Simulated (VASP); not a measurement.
# InP beside ZnSe: band line-up

The map shows the density of states layer by layer in a superlattice of InP and ZnSe, 24 atoms joined at (110) planes. An LDA calculation by VASP (a plane-wave cutoff of 420 eV and 6 × 4 × 1 k-points). The diagram gives the band edges of the two bulk crystals, lined up by the potentials at the atomic cores on either side of the contact; the numbers are gaps in eV. For HSE06 the line-up is the same and the bulk edges are recomputed.

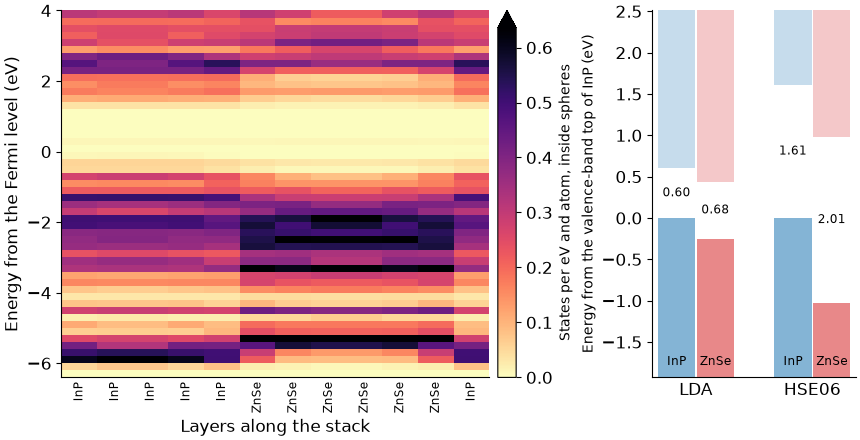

LDA puts the valence-band top of ZnSe 0.25 eV below that of InP and its conduction-band bottom 0.17 eV below. HSE06 puts the valence-band top of ZnSe 1.03 eV below that of InP and its conduction-band bottom 0.63 eV below. So the choice of functional moves these offsets by up to 0.8 eV. Where a computed gap is too small, the real conduction edge lies higher than drawn, which can change the order of the edges. The superlattice itself has a gap of 0.55 eV; its lowest empty states are too few to show in the map. Both share the in-plane lattice of InP, so ZnSe is strained, which shifts its edges. Spin–orbit coupling is left out.

Run time: 3 min on 8 MPI ranks of AMD EPYC 7R43 (Zen 3), shared host (VASP, SCF and DOS, LDA, ZnInPSe, 24 atoms, k-mesh 6×4×1, cutoff 420 eV).
